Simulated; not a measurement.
# Bands of Bi₂Se₃ quintuple layer bilayer along high-symmetry lines in an electric field

Bi₂Se₃ quintuple layer bilayer; a = 4.069 Å in the plane. A PBEsol calculation by the program (a plane-wave cutoff of 420 eV and 12 × 12 × 1 k-points). The field stands at right angles to the layer. Each panel has its zero at its own valence-band top.

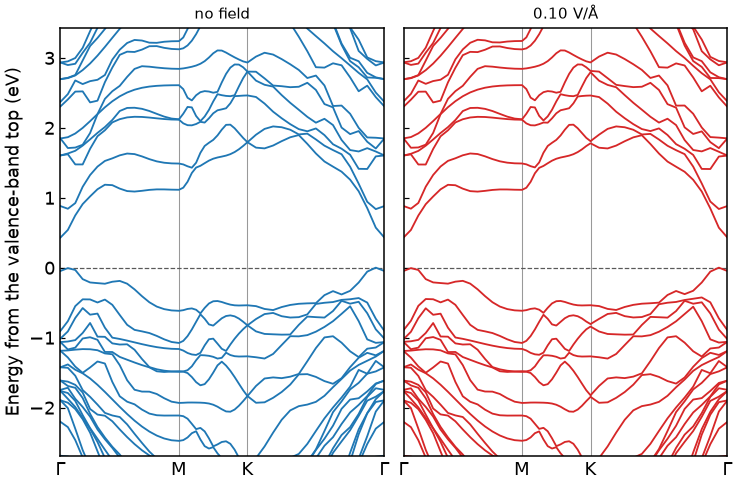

| field | gap on the path (eV) | smallest vertical gap (eV) | valence top | conduction bottom |
| --- | --- | --- | --- | --- |
| no field | 0.43 | 0.48 | between Γ and K (about 6 % of the way from Γ) | Γ |
| 0.10 V/Å | 0.43 | 0.48 | between Γ and K (about 6 % of the way from Γ) | Γ |

The gap on this path changes by less than 0.01 eV. Spin–orbit coupling is left out.

What the underlying runs cost (PBEsol-D3(BJ), Bi2Se3, 10 atoms, k-mesh 12×12×1, cutoff 420 eV), all on 4 threads of Intel Xeon Platinum 8375C at 2.90GHz (Ice Lake), shared host:

| run | wall time |
| --- | --- |
| SCF, bands and DOS | 71 s |
| SCF and bands | 53 s |
